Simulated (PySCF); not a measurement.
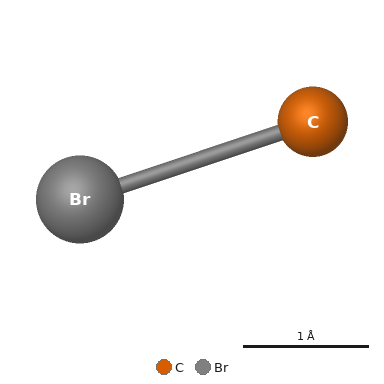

A diatomic species, drawn at its TPSS/3-21G (UKS) bond length. State: neutral, doublet. Singly occupied orbitals: π↑. Program: PySCF 2.14.0; non-relativistic.

Give the equilibrium distance, the harmonic wavenumber and the dissociation energy to ground-configuration atoms with BHandHLYP/3-21G (UKS); BLYP/3-21G (UKS); CCSD(T)/3-21G (UHF); HF/3-21G (UHF); MP2/3-21G (UHF); PBE0/3-21G (UKS); SCS-MP2/3-21G (UHF); TPSS/3-21G (UKS); r2SCAN/3-21G (UKS).

The species is CBr.

| level | r_e (Å) | ω_e (cm⁻¹) | D_e (eV) |
| --- | --- | --- | --- |
| BHandHLYP/3-21G (UKS) | 1.944 | 637 | 2.56 |
| BLYP/3-21G (UKS) | 1.970 | 618 | 3.51 |
| CCSD(T)/3-21G (UHF) | 1.994 | 593 | 2.41 |
| HF/3-21G (UHF) | 1.983 | 594 | 0.96 |
| MP2/3-21G (UHF) | 1.965 | 638 | 2.19 |
| PBE0/3-21G (UKS) | 1.939 | 650 | 3.19 |
| SCS-MP2/3-21G (UHF) | 1.972 | 637 | 2.17 |
| TPSS/3-21G (UKS) | 1.964 | 626 | 3.47 |
| r2SCAN/3-21G (UKS) | 1.955 | 635 | 3.32 |
